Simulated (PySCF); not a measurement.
**CuC (quartet): density, localisation and related maps**

```xyz
2

Cu    0.0000    0.0000   -0.2907
C     0.0000    0.0000    1.5243
```

Theory: PBE0/def2-TZVPP, non-relativistic Hamiltonian with scalar-relativistic core potentials where named, at a bond length of 1.815 Å in PySCF 2.14.0.

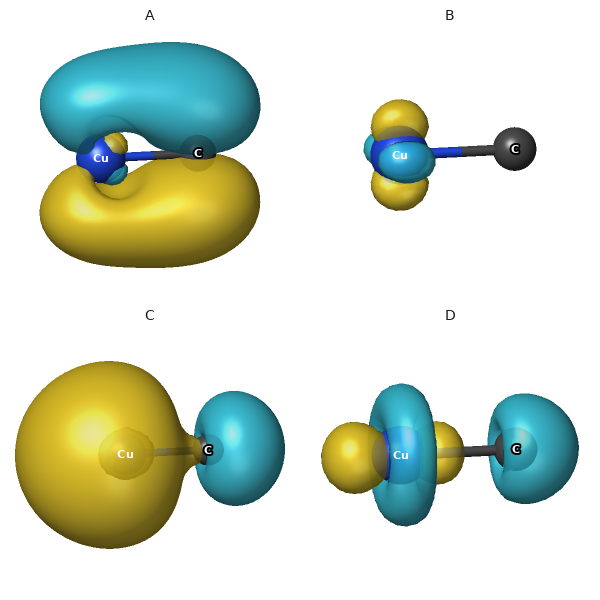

Figure 1. Four frontier β-spin orbitals, each drawn at the value that holds 80 % of its norm (yellow and cyan are the two phases), in no order; of a degenerate pair one member is drawn.

Label each orbital by symmetry, say whether it is occupied, and order them by energy.

Orbital B: δ, occupied in this spin, −8.83 eV; almost wholly on Cu.
Orbital D: σ, occupied in this spin, −8.54 eV; mainly on Cu (80 %).
Orbital C: σ, empty in this spin, −3.15 eV; mainly on Cu (80 %).
Orbital A: π, empty in this spin, −0.92 eV; bonding, with no node between the atoms.

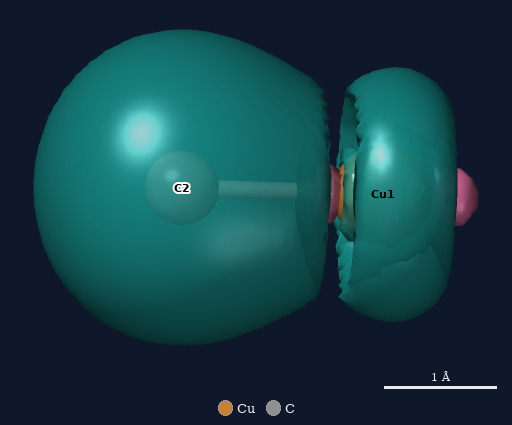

Figure 2. Isosurfaces of the spin density (α minus β) at +0.04 (teal) and −0.04 e/Å³ (pink), seen from one side.

Where is the unpaired spin?

The unpaired spin (3 electrons) lies mostly on C2 (about 2.3) and Cu1 (about 0.7), in electrons by Hirshfeld's partition.

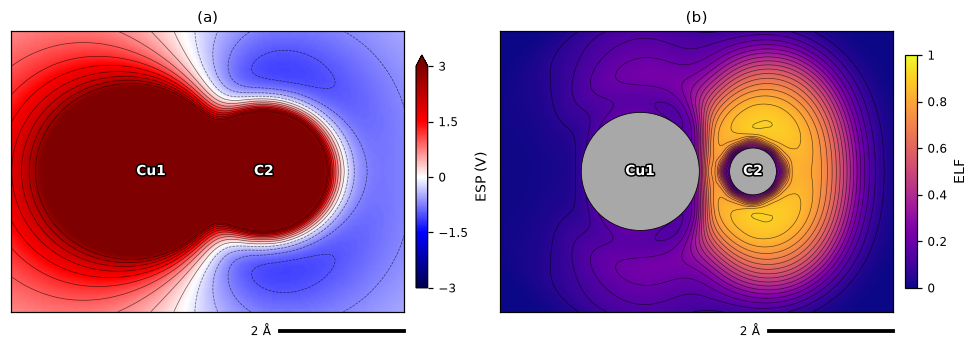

Figure 3. (a) electrostatic potential; (b) electron localisation function on a plane that holds the molecular axis. Grey discs cover the atomic cores in the ELF map.

What do the fields say about this system?

The section cuts through Cu and C sites. C–Cu (1.81 Å): the ELF peaks at about 0.75 in the valence shell of C, 0.6 Å from its nucleus, and is about 0.30 at the midpoint. Outside the dense part of the molecule the potential is most negative (−1.1 V) near C2.
